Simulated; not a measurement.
# FePb2O4: what the fields show

```
Fe Pb O
1.0
     3.90095    0.00000    0.00000
     0.00000    3.90095    0.00000
     0.00000    0.00000   12.78533
Fe Pb O
2 4 8
Direct
  0.00000 0.00000 0.00000
  0.50000 0.50000 0.50000
  0.00000 0.00000 0.35822
  0.50000 0.50000 0.85822
  0.50000 0.50000 0.14178
  0.00000 0.00000 0.64178
  0.00000 0.50000 0.00000
  0.50000 0.00000 0.50000
  0.50000 0.00000 0.00000
  0.00000 0.50000 0.50000
  0.50000 0.50000 0.35218
  0.00000 0.00000 0.85218
  0.00000 0.00000 0.14782
  0.50000 0.50000 0.64782
```

Space group I4/mmm; a generated structure, not necessarily the stable one; not relaxed (largest force 0.9 eV/Å); computed pressure about 5 GPa in this cell; Hubbard U of 5.3 eV on Fe d only; spin-polarised.

All numbers below come from DFT PBE+U, scalar-relativistic, plane waves, PAW.

In a PAW calculation such maps are meaningful between the atoms, not at the nuclei.

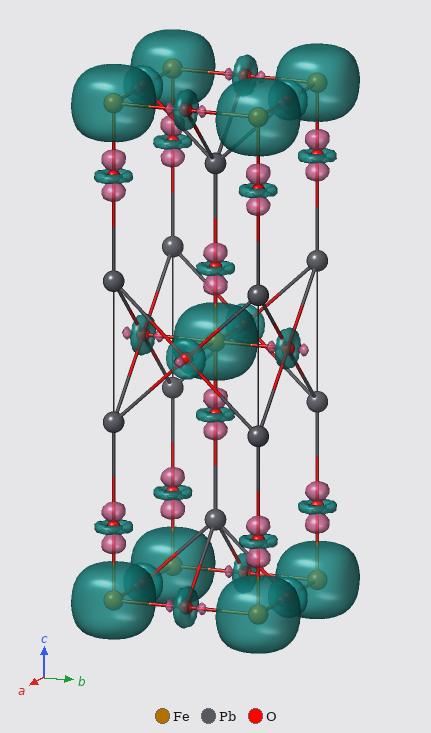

Figure 1. Isosurfaces of the spin density at +0.06 (teal) and −0.06 e/Å³ (pink), seen slightly off an axis. Sticks mark near contacts.

Q: Where is the spin, and how is it ordered?

A: The largest spin moments sit on Fe: +3.5 μB (×2) in one cell of 14 atoms: parallel main moments, as they must be, since the calculation's own cell holds one magnetic site. The cell of the calculation (7 atoms) carries 4.0 μB of net spin moment.

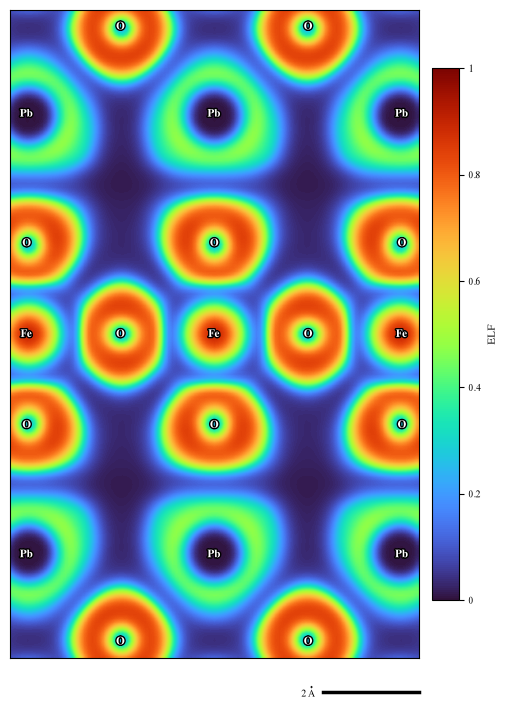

Figure 2. Electron localisation function on the (010) plane of the conventional cell.

Q: What do the fields say about this system?

A: The section cuts through Fe, Pb and O sites.
Fe–O (1.89 Å): the ELF peaks at about 0.80 in the valence shell of O, 0.6 Å from its nucleus, and is about 0.25 at the midpoint; no shared electron pair shows on this line.
Pb–O (2.66 Å): the ELF is about 0.15 at the midpoint (no localised pair shows between them).
Fe–O (1.95 Å): the ELF peaks at about 0.80 in the valence shell of O, 0.6 Å from its nucleus, and is about 0.20 at the midpoint (no localised pair shows between them).
The features right at Fe lie inside the PAW spheres, where the map follows smoothed inner orbitals and isn't to be read closely.

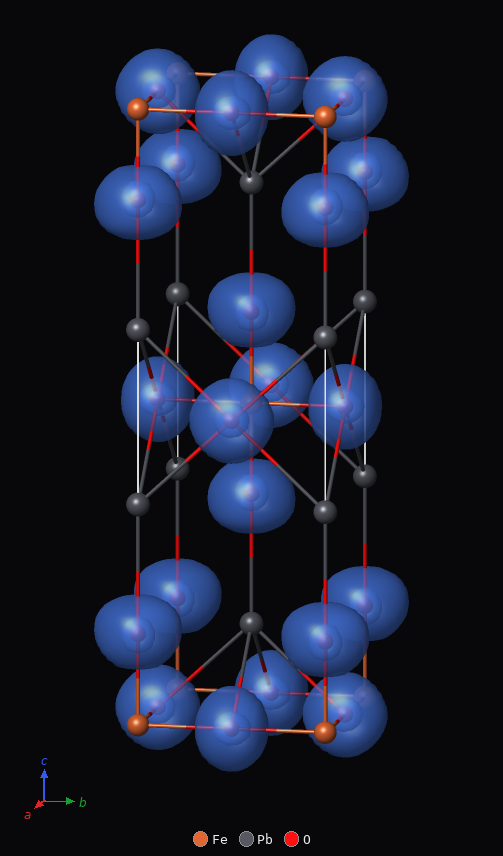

Figure 3. Isosurface of the ELF at 0.7 (blue), seen slightly off an axis. Only the valence region is drawn (cores and ρ < 0.01 e/Å³ removed). Sticks mark near contacts.

Q: Describe the localisation domains.

A: The ELF exceeds this value in eight regions wrapped around O (the valence shell of each), counted in one cell of 14 atoms. Regions shared between cells count once.

Q: Does the calculation give a band gap?

A: It has no gap at the Fermi level in this calculation; for some compounds with open d or f shells that is a failure of the functional, or of the magnetic order tried, and not a property.

Q: Which way does charge flow, and how much by Bader's partition?

A: Electrons move from Fe and Pb towards O. Bader charges: Fe +1.88, Pb +1.35 and O −1.15 e.

Timing: the PBE+U single point behind this (7 atoms in its input) took 7.2 min of wall time on one thread of Intel Xeon Platinum 8259CL (Skylake/Cascade Lake), with a peak memory of 2 GiB. The command was `dft run input.yaml --threads 1 --pin off --max-ram 2560MiB --backend cpu --events-out ev --progress --plain --runs-dir out`. The host was shared, so the time is rough. The program was a development build.
